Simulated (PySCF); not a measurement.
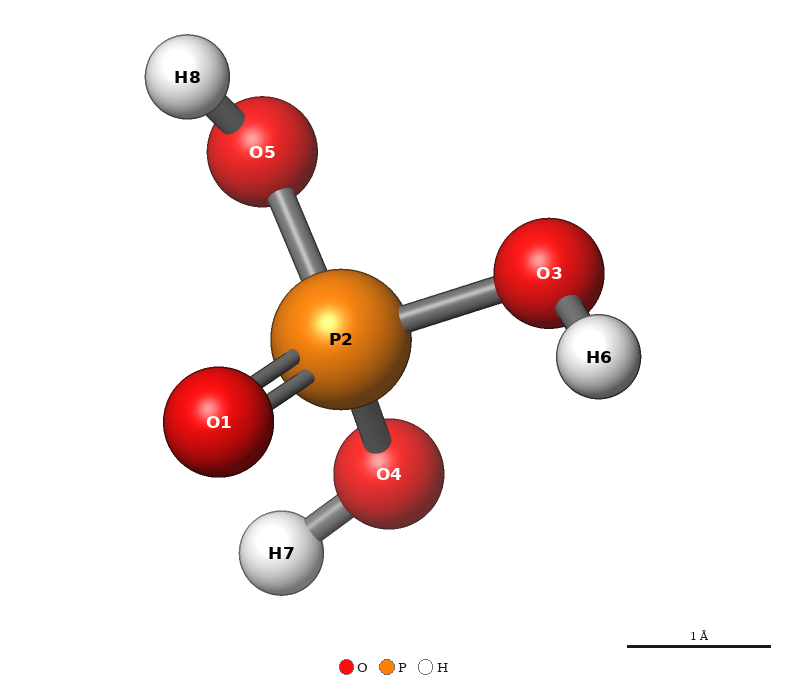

Numbered structure. Computed geometry: PBE0-D3(BJ)/def2-SVP optimisation. No frequency run is at hand to confirm it as a minimum.

Q: What is the geometry at P2?

A: P2 has 4 neighbours (O1 at 1.48, O3 at 1.60, O4 at 1.60, O5 at 1.60 Å); the arrangement is tetrahedral.

Q: Describe the coordination of atom 4.

A: O4 has 2 neighbours (P2 at 1.60, H7 at 0.97 Å); the arrangement is bent.

Q: Describe the coordination of atom 3.

A: O3 has 2 neighbours (P2 at 1.60, H6 at 0.97 Å); the arrangement is bent.

Run time: the PBE0-D3(BJ)/def2-SVP geometry optimisation behind this (8 atoms in its input) took 9.5 s of wall time on one thread (processor not recorded).
